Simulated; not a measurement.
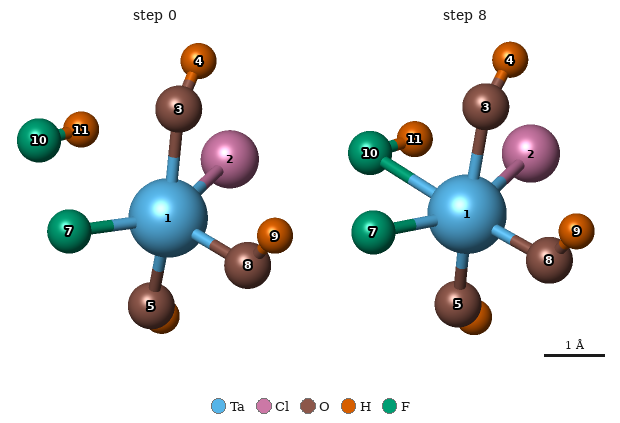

The structure of TaH4O3ClF2 before (left) and after (right) a relaxation, at one scale.

Style: ball-and-stick. Shown from a free direction.

The run was meant to prepare an end point of a later path (reaction) calculation, from a guessed geometry; whether the relaxed structure still is that end point isn't judged here.

All numbers below come from RKS PBE-D4/def2-SVP. (no spin polarisation; force threshold 0.03 eV/Å; at most 50 steps)

### What changed between the two?

Over 7 accepted moves (8 points after the start) the energy falls by 7.03 kcal/mol. Largest force component: 0.49 eV/Å at the start, 0.028 eV/Å at the end. The line search rejected the trial step at point 5 of the run, counted from 0. The largest moves after the best rigid fit, 0.54 Å, are those of F and H atoms. By element the largest moves are H 0.54 Å, F 0.54 Å, Cl 0.24 Å, Ta 0.22 Å, O 0.21 Å. Near-neighbour distances that change, for instance: F–Ta 3.122 → 2.374 Å, H–Ta 3.202 → 2.527 Å, Cl–H 2.564 → 1.951 Å, Cl–Ta 2.468 → 2.550 Å. New bonds form, among them: F–Ta (3.12 → 2.37 Å). Bond angles that change, for instance: Cl–Ta–F 142.9° → 148.2°, O–Ta–O 98.6° → 94.6°, O–Ta–F 92.7° → 96.5°. The run took 21 s on 4 threads of Arm Neoverse V1, with other jobs on the host, peak memory 0.21 GiB.

Limits of the set-up: the start holds two separate molecules, 2.6 Å apart at their closest, whose relative position is a soft coordinate.
